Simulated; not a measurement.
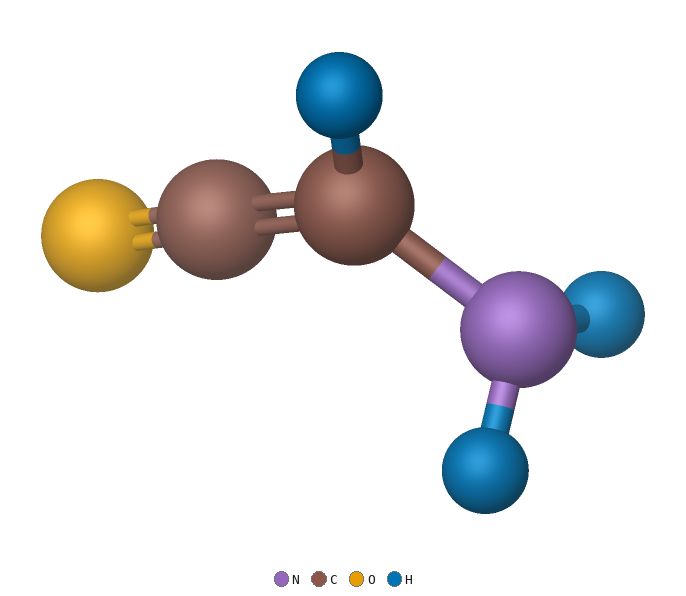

Rendered structure (ball-and-stick style). Double and triple bonds are drawn as two and three sticks.

Question: What is the molecular formula?

Answer: C2H3NO, 7 atoms: 2 carbon, 3 hydrogen, 1 nitrogen and 1 oxygen.

Question: Describe its rings.

Answer: It has no ring.

Question: How many atoms are distinct by symmetry?

Answer: 6: 1 N, 1 C, 1 C, 1 O, 2 H, 1 H.

Question: What is its SMILES?

Answer: NC=C=O

Question: Count the bonded pairs by element.

Answer: 2 N–H, 1 C–N, 1 C–C, 1 C–O, 1 C–H.

More results for the same structure follow; atom numbers are the same in all pictures, views and colours differ. The geometry was computed by an optimisation with PBE0-D4/def2-TZVP.

Shape

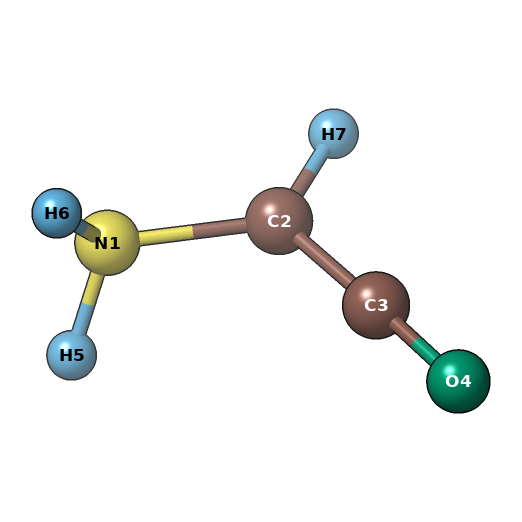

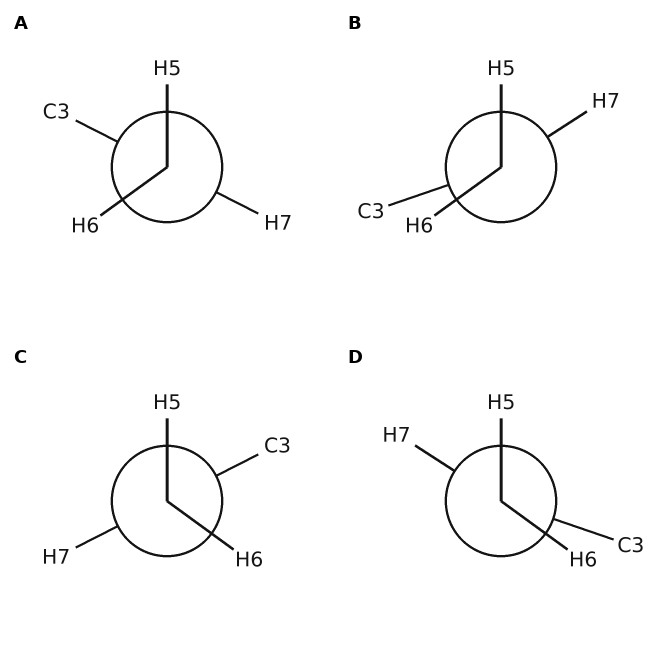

Atoms fade into the background with distance from the viewer. Bonds that would overlap in a projection are set slightly apart.

Question: Which Newman projection shows the view along N1–C2, with N1 in front?

Answer: A. The torsion angle H5–N1–C2–C3 is −63°, synclinal (gauche).

Electronic properties

Properties computed with RKS B3LYP-D4/def2-TZVPP.

Question: What is the LUMO energy (Kohn–Sham orbital)?

Answer: −1.37 eV.

Question: What is the dipole moment?

Answer: 0.97 D.

Question: What is the dispersion correction?

Answer: −14.6 kJ/mol.

Question: What is the vertical ionisation energy?

Answer: 9.33 eV.

Thermal motion

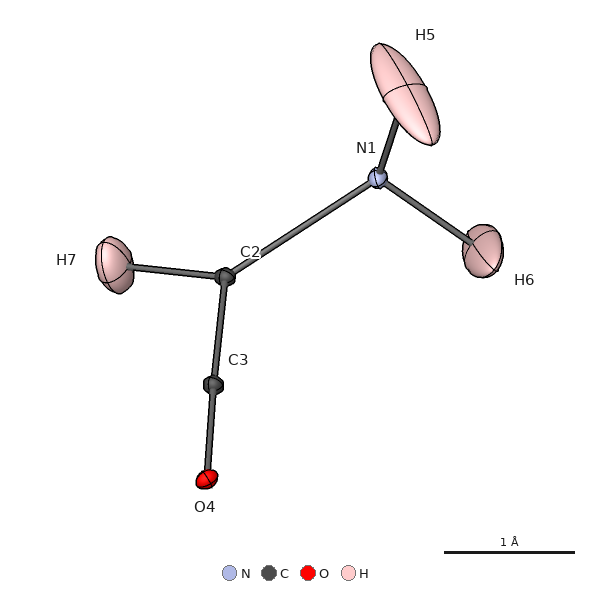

Displacement ellipsoids at the 50 % level, from the internal vibrations of the free molecule (harmonic, no overall translation or rotation; no half-axis is drawn under 0.075 Å). Vibrations computed with RKS PBE0-D4/def2-TZVP. Temperature: 298 K.

List U_eq and the three principal root-mean-square amplitudes for each kind of atom.

```csv
atom,U_eq (Å²),rms amplitudes (Å)
N1,0.0021,"0.024, 0.036, 0.066"
C2,0.0019,"0.027, 0.042, 0.057"
C3,0.0022,"0.030, 0.052, 0.053"
O4,0.0017,"0.022, 0.034, 0.060"
"H5, H6",0.0491,"0.068, 0.120, 0.358"
H7,0.0158,"0.085, 0.128, 0.154"
```

Charges

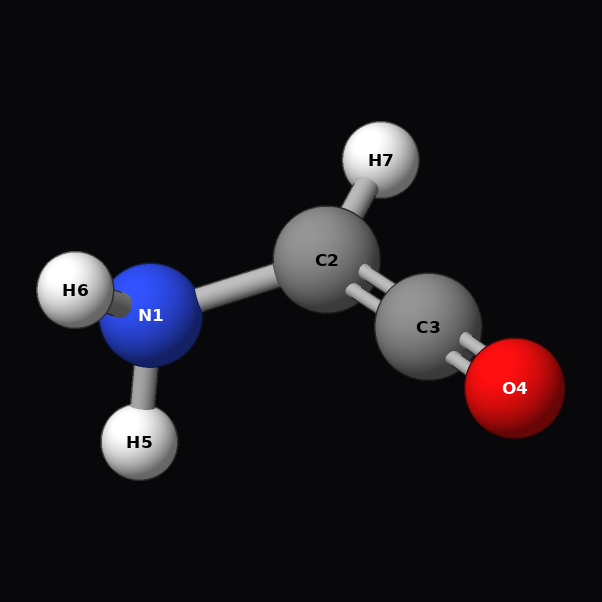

The questions are on Mulliken charges. Level of theory: RKS r2SCAN-D4/def2-TZVPP.

Question: Which atom carries the highest charge (most positive or least negative)?

Answer: C3 (0.21 e).

Question: And the lowest?

Answer: N1 (−0.37 e).

List the Mulliken charges.

| atom | value (e) |
| --- | --- |
| N1 | −0.37 |
| C2 | −0.10 |
| C3 | 0.21 |
| O4 | −0.18 |
| H5 | 0.16 |
| H6 | 0.16 |
| H7 | 0.11 |

Mulliken values depend strongly on the basis set and can even reverse the polarity of a bond.

Wall-clock times with 7 atoms in the input: B3LYP-D4/def2-TZVPP single point, 1.9 s; r2SCAN-D4/def2-TZVPP single point, 2.8 s; B3LYP-D4/def2-TZVPP, 3.9 s; PBE0-D4/def2-TZVP relaxation, 15 s; PBE0-D4/def2-TZVP vibrational analysis, 47 s. They ran on 2 threads of Arm Neoverse V2. Launch command: `dft run in.yaml --threads 2 --pin off --events-out ev --progress --plain --max-ram 4352MiB`. Each time covers all that its run computed. The hosts were shared, so the times are rough. The program was a development build.
